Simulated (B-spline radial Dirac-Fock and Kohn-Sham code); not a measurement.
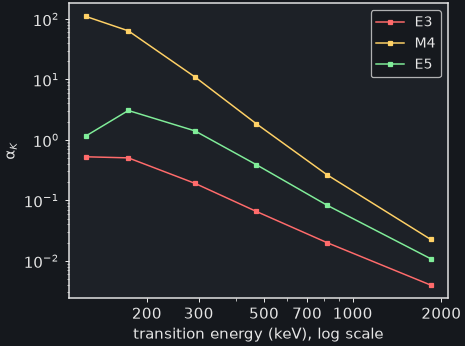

K-shell internal conversion coefficients against transition energy, at the marked points and joined by straight lines (also across edges). Species: astatine (Z = 85). Method: a Dirac–Hartree–Slater potential of the neutral atom, no hole, surface-current nucleus (computed with a B-spline radial atomic code).

> How do the multipoles rank at 173 keV?

M4 (63.6), E5 (3.06), E3 (0.503).
